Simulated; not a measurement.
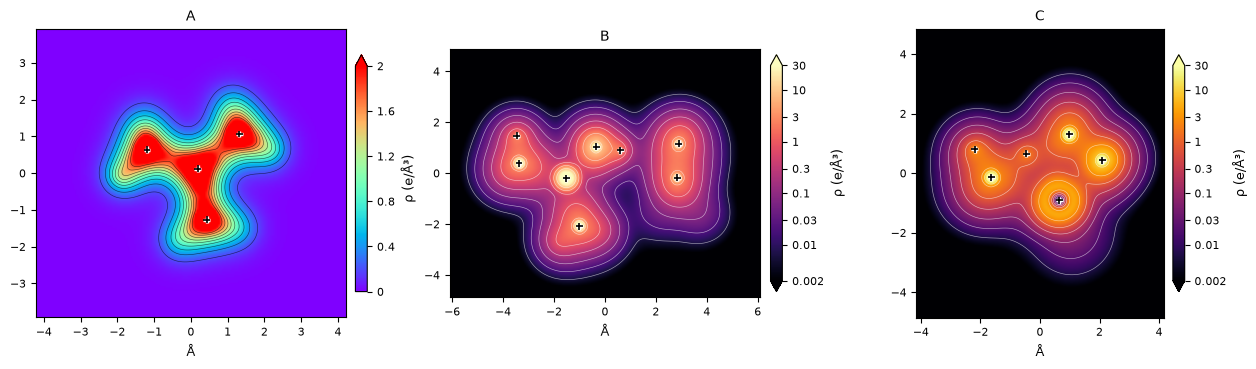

The electron density of 3 systems, each on a plane through atoms (crosses mark nuclei in the plane).

Computed with RKS PBE0-D4/def2-TZVPP.

System 1: C2H7AlO···C4H8, the plane of atoms Al1, O2 and H7. The product side of a reaction path; geometry: PBE0-D4/def2-TZVP.

```xyz
23

Al    0.1199   -1.8524   -1.1179
O     0.7419   -1.5669    0.4339
C     0.1545    1.6151    1.5360
C     0.8899    2.5004    0.5814
C    -1.3268    1.5409    1.3457
C     0.7794    0.9400    2.4991
H     0.7223   -0.7251    0.8979
C     0.3050   -3.6650   -1.8039
C    -0.7484   -0.4218   -2.1336
H     0.5293    3.5314    0.6587
H     1.9643    2.4955    0.7676
H     0.7147    2.1878   -0.4531
H    -1.5710    1.2010    0.3341
H    -1.7784    2.5321    1.4583
H    -1.7948    0.8649    2.0621
H     0.2345    0.3089    3.1928
H     1.8539    1.0064    2.6306
H    -0.6545   -4.0637   -2.1488
H     0.7051   -4.3470   -1.0506
H     0.9775   -3.6917   -2.6682
H    -0.7645   -0.6380   -3.2057
H    -0.2621    0.5483   -1.9961
H    -1.7917   -0.3013   -1.8204
```

System 2: GeH3S···C4H9, the plane of atoms C4, C3 and C5. A transition-state structure; geometry: PBE0-D4/def2-TZVP.

```csv
atom,x (Å),y (Å),z (Å)
Ge,-0.4096,-2.5776,1.1176
S,-0.3721,-1.8538,-0.9297
C,0.1757,0.9324,-0.3916
C,-0.4337,1.3965,-1.6528
C,-0.5690,1.1087,0.8683
C,1.5135,0.4706,-0.3875
H,1.1511,-0.6612,-0.6148
H,-1.8018,-2.3660,1.7590
H,-0.0473,-4.0722,1.2317
H,0.6036,-1.8044,2.0118
H,-1.5164,1.2876,-1.6558
H,-0.1945,2.4670,-1.7511
H,-0.0033,0.8872,-2.5145
H,-0.1568,0.5063,1.6766
H,-1.6328,0.9084,0.7498
H,-0.4586,2.1668,1.1551
H,2.1261,0.7478,-1.2424
H,2.0258,0.4560,0.5705
```

System 3: C2H10N2OZr, the plane of atoms C4, Zr1 and H5. A transition-state structure; geometry: PBE0-D4/def2-TZVP; core potentials replace the inner electrons of Zr.

```xyz
16

Zr   -0.1202   -0.3049   -0.5456
C     0.2242    1.4638    1.0586
O     0.0378   -2.1733    0.0724
C     0.3075   -1.5296    1.2817
H     0.2934    0.0606    1.2823
N     1.3657    0.0467   -1.9161
N    -2.0585    0.0123   -1.1399
H     0.4725    1.5741    2.1171
H    -0.7410    1.9589    0.9097
H     1.0019    1.9918    0.4971
H    -0.4410   -1.7226    2.0576
H     1.3211   -1.7072    1.6564
H     1.4109    0.7705   -2.6210
H     2.1652   -0.5606   -2.0429
H    -2.8232   -0.6092   -0.9093
H    -2.4163    0.7285   -1.7580
```

Match each panel to its system.

Panel A is system 2, GeH3S···C4H9: the plane holds C. C–C (1.42 Å): ρ at the midpoint is about 2.1 e/Å³. Panel B is system 1, C2H7AlO···C4H8: the plane holds Al, O, C and H. C6···H7 (2.31 Å): the density falls to about 0.1 e/Å³ on the way. Panel C is system 3, C2H10N2OZr: the plane holds Zr, C, O and H. C–O (1.40 Å): the density is about 2.1 e/Å³ at the midpoint, with its minimum of 1.8 e/Å³ about 0.5 Å from C.

Run times: 3 timed runs behind this (PBE0-D4/def2-TZVPP; inputs of 16 to 23 atoms) took 2.6 to 28 s of wall time each, on one NVIDIA H100 GPU, with 2 to 5 threads of AMD EPYC 7R13 (where recorded). Launch command of the longest: `dft run in.yaml --threads 5 --pin off --events-out ev --progress --plain --max-ram 66560MiB --backend cuda --devices 0, --max-vram 37GiB`. Some hosts and some GPUs were shared with other jobs. The program was a development build.
